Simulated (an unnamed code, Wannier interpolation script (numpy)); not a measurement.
**honeycomb Sb sheet capped with Br on both sides: topological class of the filled bands**

Aim: the topological invariants of the filled bands of honeycomb Sb sheet capped with Br on both sides with spin–orbit coupling.

Method: PBE, plane waves, spinors with spin–orbit coupling, in the unnamed code.

### 1. Starting point

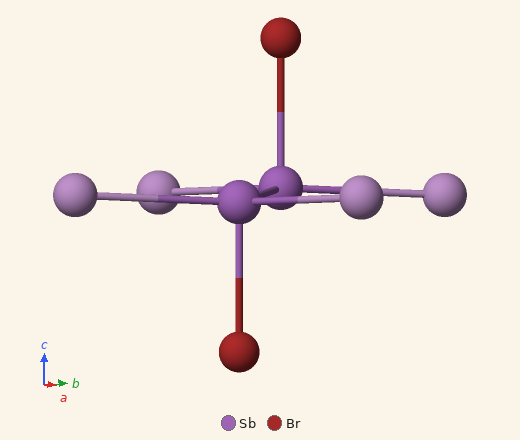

Start, viewed from the side, with the c axis up; antimony purple, bromine red. Some periodic images of atoms are drawn too.

The cell holds 4 atoms: 2 Sb and 2 Br. Its edges and angles: a = 5.097 Å, b = 5.097 Å, c = 18.330 Å, α = 90.0°, β = 90.0°, γ = 120.0°. own sheet built from covalent radii, 13 A of vacuum; start for a relaxation. Vacuum lies along c.

 

### 2. Coarse relaxation

The built sheet is only a guess, so atoms and in-plane cell are relaxed first, cheaply: no spin–orbit coupling and a coarse mesh. The height of the cell is held.

Contents of input.yaml:

```yaml
crystal:
  lattice:
    - [5.096572, 0.0, 0.0]
    - [-2.548286, 4.413761, 0.0]
    - [0.0, 0.0, 18.33]
  atoms:
    - { symbol: Sb, position: [0.33333333, 0.66666667, 0.50409165] }
    - { symbol: Sb, position: [0.66666667, 0.33333333, 0.49590835] }
    - { symbol: Br, position: [0.33333333, 0.66666667, 0.64539007] }
    - { symbol: Br, position: [0.66666667, 0.33333333, 0.35460993] }
kpoints:
  mp_grid: { grid: [4, 4, 1] }
scf:
  occupations: { method: fermi_dirac, width: 0.05 }
  max_iter: 100
  lower_state_search: "off"
hamiltonian:
  xc: pbe
  pseudopotentials: { kind: paw, paw: { folder: soft_1 } }
relax:
  adjacent_minimum: "off"
  f_tol: 0.05
  max_steps: 40
  cell: { fix: [c, alpha, beta] }
```

Command:

```console
$ dft run input.yaml --threads 4 --pin off --max-ram 10240MiB --backend cpu --events-out ev --progress --plain --runs-dir out
```

Numbers of over 12 decimals in the logs are rounded to 6 here.

Output:

```text
Engine: dft, x86_64-unknown-linux-gnu
Pseudopotentials: kind: paw
Pseudopotential: Sb, paw, valence charge 15, recommended cutoff 420 eV (normal), soft_1/Sb.paw
Pseudopotential: Br, paw, valence charge 7, recommended cutoff 420 eV (normal), soft_1/Br.paw
Functional definition: PBE
  parameter kappa = 0.804
  parameter beta = 0.066725
  exchange = pbe_x(kappa = kappa, mu = beta*pi^2/3)
[...]
cell:  # Å, volume = 437.7608 Å³
    - [5.251361, 0.0, 0]
    - [-2.625680, 4.547812, 0]
    - [0, 0, 18.33]
  atoms:
    - { symbol: Sb, position: [0.333333, 0.666667, 0.497357] }
    - { symbol: Sb, position: [0.666667, 0.333333, 0.502643] }
    - { symbol: Br, position: [0.333333, 0.666667, 0.637673] }
    - { symbol: Br, position: [0.666667, 0.333333, 0.362327] }
[key lines of the parts left out:]
SCF converged after 7 iterations
Free energy (F): -18536.700993 eV
Fermi energy:    -1.590917 eV
P = ⅓ Tr σ = -0.0235 GPa (-0.235 kbar)
```

The job ended after 4 s (4 threads of Intel Xeon 6975P-C (Granite Rapids), shared host; peak memory 0.67 GiB).

Step by step:

```csv
step,energy less that of the first step (eV),largest force component (eV/Å),pressure (GPa),volume (Å³)
1,0.0000,0.4696,0.34,412.33
2,-0.1589,0.1722,0.22,426.82
3,-0.1740,0.0432,0.08,430.89
4,-0.1767,0.0501,0.01,435.13
5,-0.1773,0.0406,-0.02,437.76
6*,-0.1779,0.0410,-0.02,437.76
```

Relaxation steps marked * repeat the geometry before them on a plane-wave basis chosen anew for their cell, so energy and pressure can jump there.

The run keeps the 12 symmetry operations that it works with, so distortions that break them were not tested.

```csv
cell as run,before,after,change
a (Å),5.097,5.251,+3.0 %
b (Å),5.097,5.251,+3.0 %
```

The atoms that moved most (Å, along periodic axes as changes of fractional coordinates times the final cell, across vacuum about the mean position):

```csv
atom,dx,dy,dz,length
Br4,0.000,0.000,0.141,0.141
Br3,0.000,0.000,-0.141,0.141
Sb1,0.000,0.000,-0.123,0.123
Sb2,0.000,0.000,0.123,0.123
```

Final coordinates:

```cif
data_structure
_symmetry_space_group_name_H-M 'P 1'
_symmetry_Int_Tables_number 1
_cell_length_a 5.2514
_cell_length_b 5.2514
_cell_length_c 18.3300
_cell_angle_alpha 90.000
_cell_angle_beta 90.000
_cell_angle_gamma 120.000
_cell_volume 437.76
loop_
_atom_site_label
_atom_site_type_symbol
_atom_site_fract_x
_atom_site_fract_y
_atom_site_fract_z
_atom_site_occupancy
Sb1 Sb 0.33333 0.66667 0.49736 1
Sb2 Sb 0.66667 0.33333 0.50264 1
Br3 Br 0.33333 0.66667 0.63767 1
Br4 Br 0.66667 0.33333 0.36233 1
```

### 3. Relaxation

A finer mesh and a tighter force limit carry the relaxation on; a new start also renews the basis for the changed cell.

input.yaml, the sections that differ from step 2:

```yaml
crystal:
  lattice:
    - [5.2513609491, 0.0, 0.0]
    - [-2.6256804745, 4.5478119863, 0.0]
    - [0.0, 0.0, 18.33]
  atoms:
    - { symbol: Sb, position: [0.3333333333, 0.6666666667, 0.4973565303] }
    - { symbol: Sb, position: [0.6666666667, 0.3333333333, 0.5026434697] }
    - { symbol: Br, position: [0.3333333333, 0.6666666667, 0.6376732184] }
    - { symbol: Br, position: [0.6666666667, 0.3333333333, 0.3623267816] }
kpoints:
  mp_grid: { grid: [5, 5, 1] }
relax:
  adjacent_minimum: "off"
  f_tol: 0.01
  max_steps: 60
  cell: { fix: [c, alpha, beta] }
# scf, hamiltonian: as in step 2
```

Output:

```text
[...]
Crystal: 4 atoms, lattice volume = 437.761 Å³
Basis set: ecut = 420 eV, 8539 PW (Γ), exchange–correlation on 72×72×250 points (8 copies of the dense FFT grid, shifted against one another)
Bands: 27, of which v1, the nominal top of the filled ones, is band 22 counted from 1 (21 counted from 0)
Symmetry: 12 space group operations
[...]
k-points: 5 of 25
[...]
--- Relaxed structure (4 steps of the walk, 2 accepted, 1 SCFs on fresh bases) ---
[...]
cell:  # Å, volume = 436.8771 Å³
    - [5.246058, -2.8838232197940024e-11, 0]
    - [-2.623029, 4.543220, 0]
    - [0, 0, 18.33]
  atoms:
    - { symbol: Sb, position: [0.333333, 0.666667, 0.497768] }
    - { symbol: Sb, position: [0.666667, 0.333333, 0.502232] }
    - { symbol: Br, position: [0.333333, 0.666667, 0.637792] }
    - { symbol: Br, position: [0.666667, 0.333333, 0.362208] }
[key lines of the parts left out:]
SCF converged after 4 iterations
Free energy (F): -18536.729689 eV
Fermi energy:    -1.525550 eV
P = ⅓ Tr σ = -0.0109 GPa (-0.109 kbar)
```

Run time: 3.2 s. Hardware: 4 threads; peak memory 0.74 GiB.

Relaxation path:

```csv
step,energy less that of the first step (eV),largest force component (eV/Å),pressure (GPa),volume (Å³)
1,0.0000,0.0627,-0.06,437.76
2,0.0063,0.0938,-0.01,436.12
3,0.0082,0.3016,0.20,436.66
4,-0.0006,0.0028,-0.01,436.88
5*,-0.0006,0.0028,-0.01,436.88
```

Relaxation steps marked * repeat the geometry before them on a plane-wave basis chosen anew for their cell, so energy and pressure can jump there. Relaxation steps 2, 3 were tried and not accepted.

Forces are held to the 12 operations that the run works with; a distortion that breaks them can't arise in this run.

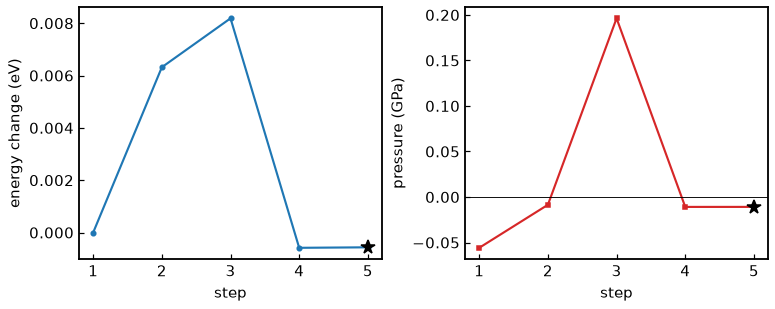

Energy and pressure along the relaxation. Stars mark steps on a basis chosen anew.

```csv
cell as run,before,after,change
a (Å),5.251,5.246,-0.1 %
b (Å),5.251,5.246,-0.1 %
```

Final coordinates:

```xyz
4
Lattice="5.2461 0.0000 0.0000 -2.6230 4.5432 0.0000 0.0000 0.0000 18.3300" Properties=species:S:1:pos:R:3
Sb    0.0000    3.0288    9.1241
Sb    2.6230    1.5144    9.2059
Br    0.0000    3.0288   11.6907
Br    2.6230    1.5144    6.6393
```

### 4. Self-consistent run, the unnamed code

Spin–orbit coupling can change the order of the bands, so the run uses two-component states.

Contents of input.yaml:

```yaml
crystal:
  lattice:
    - [5.2460581362, 0.0, 0.0]
    - [-2.6230290681, 4.5432196157, 0.0]
    - [0.0, 0.0, 18.33]
  atoms:
    - { symbol: Sb, position: [0.3333333333, 0.6666666667, 0.4977680333] }
    - { symbol: Sb, position: [0.6666666667, 0.3333333333, 0.5022319667] }
    - { symbol: Br, position: [0.3333333333, 0.6666666667, 0.6377916941] }
    - { symbol: Br, position: [0.6666666667, 0.3333333333, 0.3622083059] }
kpoints:
  mp_grid: { grid: [5, 5, 1] }
  band_path:
    path:
      - [0.0, 0.0, 0.0]
      - [0.5, 0.0, 0.0]
      - [0.3333333333, 0.3333333333, 0.0]
      - [0.0, 0.0, 0.0]
    npoints: 15
scf:
  occupations: { method: fermi_dirac, width: 0.05 }
  n_extra_bands: 10
  max_iter: 120
  lower_state_search: "off"
hamiltonian:
  xc: pbe
  pseudopotentials: { kind: paw_fr, paw: { folder: soft_1 } }
magnetization:
  noncollinear: true
  spin_orbit: true
output:
  write_bands: true
  eigenvalues: true
checkpoint:
  write: ck
```

Output:

```text
[...]
non-collinear run that drives no moment, with spin-orbit: no starting moment large enough to seed its density (crystal.atoms[].spin), no starting occupations that ask for one, no magnetisation constraint and no magnetic field, so the semilocal B_xc is pinned to zero
Crystal: 4 atoms, lattice volume = 436.877 Å³
Basis set: ecut = 420 eV, 8539 PW (Γ)
[...]
k-point 0: bands = [... 40 lower, -3.4677, -3.4677, -3.0964, -3.0964, -0.9355, -0.9355, -0.5143, -0.5143, ... 6 higher]
  k-point 1: bands = [... 40 lower, -3.4388, -3.4388, -3.1422, -3.1422, -0.7571, -0.7571, -0.2849, -0.2849, ... 6 higher]
  k-point 2: bands = [... 40 lower, -3.4453, -3.4453, -3.0837, -3.0837, -0.2443, -0.2443, 0.0917, 0.0917, ... 6 higher]
  k-point 4: bands = [... 40 lower, -3.5898, -3.5898, -2.3016, -2.3016, -0.6403, -0.6403, 0.1631, 0.1631, ... 6 higher]
[key lines of the parts left out:]
SCF converged after 8 iterations
Magnetization: |M| = 0.0000 μB,  M = (+0.0000, +0.0000, +0.0000) μB
Free energy (F): -18542.281591 eV
Fermi energy:    -1.581304 eV
```

Wall time 19 s (4 threads); peak memory 1.9 GiB.

This step gave:

| Quantity | Value |
| --- | --- |
| Fermi energy | -1.581 eV |
| gap, the smaller of mesh and path | 0.408 eV |

The run, held to time reversal, converged; its Fermi energy lies at -1.58 eV on this program's zero.

### 5. Topological invariants

The run restarts from the converged density, follows the filled states over planes of the zone, and reads parities where the symmetry of the state allows it.

Edit input.yaml of step 4 so:

```diff
@@ -12,9 +12,2 @@
   mp_grid: { grid: [5, 5, 1] }
-  band_path:
-    path:
-      - [0.0, 0.0, 0.0]
-      - [0.5, 0.0, 0.0]
-      - [0.3333333333, 0.3333333333, 0.0]
-      - [0.0, 0.0, 0.0]
-    npoints: 15
 scf:
@@ -30,6 +23,5 @@
   spin_orbit: true
+checkpoint:
+  read: ck
 output:
-  write_bands: true
-  eigenvalues: true
-checkpoint:
-  write: ck
+  topological_invariants: true
```

Output:

```text
[...]
Crystal: 4 atoms, lattice volume = 436.877 Å³
Basis set: ecut = 420 eV, 8539 PW (Γ)
Bands: 54, of which v1, the nominal top of the filled ones, is band 44 counted from 1 (43 counted from 0)
Symmetry: 12 space group operations + 12 with time reversal
[...]
k-points: 5 of 25
[...]
--- Topological invariants of the lowest 44 bands, as many as the electrons (of this functional, at the state reached) ---
  two sampled axes: the sheet's index is ν = 1
  bands 44 and 45 are separated throughout the plane, as estimated from the states at the SCF's k-points
  smallest direct gap kept (no minimum is searched for): 0.4110 eV, known to 6.7e-4 eV, at k = (0.3354, 0.3354, 0.0000) in reciprocal vectors
  plane       ν
  k3 = 0      1
[key lines of the parts left out:]
Converged-ψ floor refinement (derivative, response, wavefunction or occupation consumer): ⟨swp⟩=8.6  Hψ=1187  notcnv=0
SCF converged after 3 iterations
Magnetization: |M| = 0.0000 μB,  M = (+0.0000, +0.0000, +0.0000) μB
Free energy (F): -18542.281591 eV
Fermi energy:    -1.581382 eV
```

Wall time 14 s (4 threads); peak memory 1.6 GiB; 51 s of CPU time.

Planes of the zone:

```csv
normal,place,result
b3,centre,ν = 1
```

Odd-parity filled bands at the time-reversal-invariant points:

```csv
k,odd bands
"(0.0, 0.0, 0.0)",20
"(0.0, 0.5, 0.0)",22
"(0.5, 0.0, 0.0)",22
"(0.5, 0.5, 0.0)",22
```

The Z₂ index is 1: the filled bands are those of a quantum spin Hall system, with protected edge states across the direct gap.

### 6. Outcome

```
direct gap between filled and empty bands : open
Z₂ index of the sheet                     : 1
```

**Reading.** The Z₂ index is 1: the filled bands are those of a quantum spin Hall system, with protected edge states across the direct gap. Semilocal functionals can invert narrow gaps falsely.

[Logs and program files are shortened in this print: banners, set-up blocks, solver, clock and traceback lines can be left out without a mark of their own.]

[Logs are printed without paths, hosts, clocks, repeated set-up lines and the standing remarks that a program may print on its own settings, such as how far it seeks lower states.]

[Hosts, paths, dates, database ids (printed as entryN), source tags and the programs' standing remarks are cut or masked in the printed files.]

[Where a cell is said to come from a database of computed structures, the database is the Materials Project.]

[Lattice constants of own cells that a recipe calls measured were typed without a cited source.]
